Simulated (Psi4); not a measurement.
# CH3N (SMILES C=N) at HF/6-31G(d) (spherical functions, sweep point 3)

What is the vertical ionisation energy of CH3N at HF/6-31G* (spherical functions, sweep point 3)? 

The calculation is run with Psi4 1.11.

4 further runs of the same task are left out: 4 set aside as unsound or not needed.

### Step 1. The molecule

CH3N has 5 atoms, charge 0, and is taken as a singlet. SMILES: `C=N`. The coordinates come from a PBE0-D4/def2-TZVP relaxation.

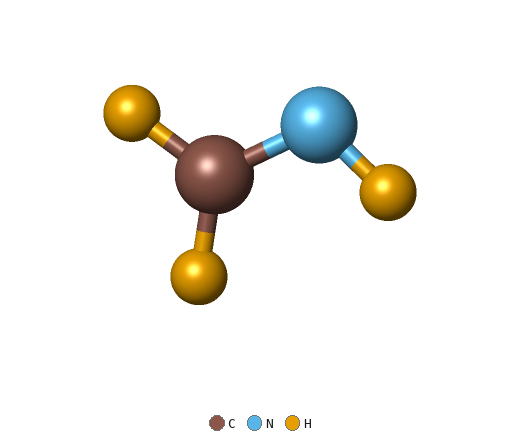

The structure, seen from a chosen angle (carbon brown, nitrogen blue, hydrogen amber).

### Step 2. A single-point energy at HF/6-31G(d) (spherical functions, sweep point 3)

File calc.inp:

```
memory 1600 mb

molecule {
  0 1
  C     -0.037200    -0.386500     0.038000
  N      0.623200     0.654300    -0.225900
  H     -1.090200    -0.400600     0.342700
  H      0.457500    -1.356900    -0.036200
  H      0.046700     1.489800    -0.118600
  symmetry c1
}

set {
  basis         6-31G*
  puream        true
  scf_type      pk
  d_convergence 0.0001
  e_convergence 0.0001
}

e, wfn = energy('hf', return_wfn=True)
```

Launch:

```bash
psi4 calc.inp calc.out -n 1
```

calc.out, shortened:

```text
[...]
  Running in c1 symmetry.
[...]
  Nuclear repulsion =   33.051917185351492
[...]
  Multiplicity = 1
[...]
  Nalpha       = 8
  Nbeta        = 8
[...]
    Number of basis functions: 34
[...]
   @RHF iter   1:   -93.96941828169011   -6.31325e-01   9.69028e-03 ADIIS/DIIS
[...]
   @RHF iter   5:   -94.02730600797047   -6.99289e-05   8.66667e-05 DIIS
[...]
    Orbital Energies [Eh]
    ---------------------
    Doubly Occupied:
       1A    -15.563733     2A    -11.280783     3A     -1.210322
       4A     -0.840454     5A     -0.683236     6A     -0.601556
       7A     -0.448089     8A     -0.424096
[...]
  @RHF Final Energy:   -94.02730600797047
   => Energetics <=
    Nuclear Repulsion Energy =             33.0519171853514919
    One-Electron Energy =                -192.0509429600233489
    Two-Electron Energy =                  64.9717197667013835
    Total Energy =                        -94.0273060079704663
[...]
 Multipole Moments:
 ------------------------------------------------------------------------------------
     Multipole            Electronic (a.u.)      Nuclear  (a.u.)        Total (a.u.)
 ------------------------------------------------------------------------------------
 L = 1.  Multiply by 2.5417464519 to convert [e a0] to [Debye]
 Dipole X            :          0.4657863           -1.2954626           -0.8296763
 Dipole Y            :          0.4718539           -0.6646495           -0.1927956
 Dipole Z            :         -0.1676349            0.4205186            0.2528838
 Magnitude           :                                                    0.8885286
[...]
```

It took 1.1 s on 1 thread of AMD EPYC 9R45 (Zen 5), shared host; peak memory 0.19 GiB.

### Step 3. The doublet cation at the same level

File ch3n.inp:

```
memory 1.6 GB

molecule {
  1 2
  C     -0.037200    -0.386500     0.038000
  N      0.623200     0.654300    -0.225900
  H     -1.090200    -0.400600     0.342700
  H      0.457500    -1.356900    -0.036200
  H      0.046700     1.489800    -0.118600
  units angstrom
  symmetry c1
}

set {
  reference uhf
  puream true
  scf_type pk
  d_convergence 0.0001
  e_convergence 0.0001
  maxiter 150
}

energy('hf/6-31G*')
```

Launch:

```bash
psi4 ch3n.inp ch3n.out -n 1
```

ch3n.out, shortened:

```text
[...]
  Running in c1 symmetry.
[...]
  Nuclear repulsion =   33.051917185351492
[...]
  Multiplicity = 2
[...]
  Nalpha       = 8
  Nbeta        = 7
[...]
    Number of basis functions: 34
[...]
   @UHF iter   1:   -93.61185880927648   -2.73766e-01   6.94889e-03 ADIIS/DIIS
[...]
   @UHF iter  10:   -93.68767675908293   -8.12470e-05   2.90686e-05 DIIS
[...]
   @S^2 Observed:                8.775846411E-01
[...]
    Orbital Energies [Eh]
    ---------------------
    Alpha Occupied:
       1A    -15.999173     2A    -11.603756     3A     -1.617918
       4A     -1.181789     5A     -1.056556     6A     -0.983467
       7A     -0.866569     8A     -0.837330
    Alpha Virtual:
       9A     -0.143500    10A     -0.033544    11A      0.036634
      12A      0.082852    13A      0.181159    14A      0.471317
      15A      0.499389    16A      0.519923    17A      0.593366
      18A      0.649392    19A      0.656343    20A      0.779009
      21A      0.851430    22A      0.895420    23A      0.922606
      24A      1.216056    25A      1.405098    26A      1.425230
[...]
  @UHF Final Energy:   -93.68767675908293
   => Energetics <=
    Nuclear Repulsion Energy =             33.0519171853514919
    One-Electron Energy =                -186.4354935080855853
    Two-Electron Energy =                  59.6958995636511531
    Total Energy =                        -93.6876767590829331
  UHF NO Occupations:
  HONO-2 :    6  A 1.9973618
  HONO-1 :    7  A 1.9394103
[...]
 Multipole Moments:
 ------------------------------------------------------------------------------------
     Multipole            Electronic (a.u.)      Nuclear  (a.u.)        Total (a.u.)
 ------------------------------------------------------------------------------------
 L = 1.  Multiply by 2.5417464519 to convert [e a0] to [Debye]
 Dipole X            :          0.7142952           -1.2954626           -0.5811675
 Dipole Y            :          0.6499430           -0.6646495           -0.0147065
 Dipole Z            :         -0.2518788            0.4205186            0.1686398
 Magnitude           :                                                    0.6053192
[...]
```

Wall time 1.1 s (1 thread of AMD EPYC 9R45 (Zen 5), shared host); peak memory 0.19 GiB.

### Step 4. Results

At HF/6-31G* (spherical functions, sweep point 3):

| quantity | value |
| --- | --- |
| singlet CH3N: total energy | -94.02731 Eh |
| singlet CH3N: dipole moment | 2.26 D |
| singlet CH3N: HOMO energy | -11.54 eV |
| singlet CH3N: LUMO energy | 4.52 eV |
| singlet CH3N: HOMO–LUMO gap | 16.06 eV |
| doublet cation: total energy | -93.68768 Eh |
| doublet cation: HOMO energy (highest over α and β) | -21.15 eV |
| doublet cation: LUMO energy (lowest over α and β) | -7.15 eV |
| doublet cation: ⟨S²⟩ | 0.878 |
| vertical ionisation energy (to the doublet cation) | 9.242 eV |

What this shows: The vertical ionisation energy comes to 9.24 eV (892 kJ/mol). The negative HOMO energy of the first species, 11.54 eV, lies 2.30 eV above that difference. ⟨S²⟩ (doublet cation) is 0.88 where a pure doublet has 0.75: the reference is spin-contaminated.
